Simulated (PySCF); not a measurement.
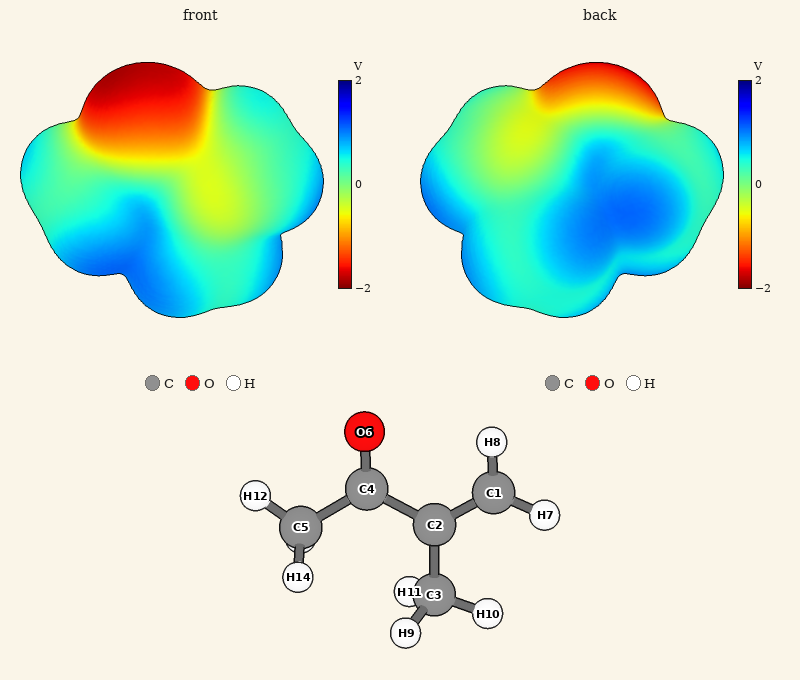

Figure 1: C5H8O (isopropenyl methyl ketone). The electrostatic potential painted on the density surface at 0.002 e/bohr³, seen from the front and from behind; the colour scale runs from red (negative) to blue (positive). The bare structure is drawn below in the same view.

Geometry: GFN2-xTB.

Method: PySCF, PBE0/pcSseg-1, SCF density, gas phase, non-relativistic.

```xyz
14

C    -1.6334   -1.1789   -0.1063
C    -0.6277   -0.3060   -0.0906
C    -0.7914    1.1142   -0.5353
C     0.7033   -0.7757    0.3916
C     1.8121    0.2464    0.4283
O     0.8865   -1.9206    0.7402
H    -2.6228   -0.9139   -0.4387
H    -1.4771   -2.1930    0.2216
H    -0.5552    1.8032    0.2735
H    -1.8162    1.2923   -0.8509
H    -0.1300    1.3371   -1.3710
H     2.7229   -0.2244    0.7897
H     1.9854    0.6530   -0.5652
H     1.5428    1.0659    1.0909
```

Describe the electrostatic potential map.

Answer. The most negative region (about −1.8 V) lies over O6, the most positive (about +1.1 V) over H9, H11, H13 and H14. O6 is a likely acceptor of a hydrogen bond.

How polar is the molecule by this calculation?

Answer. Its dipole moment is 3.07 D.

The PBE0/pcSseg-1 NMR shielding run behind this (14 atoms in its input) took 14 s of wall time on one thread of Arm Neoverse V2, with a peak memory of 0.69 GiB. The host was shared with other jobs.
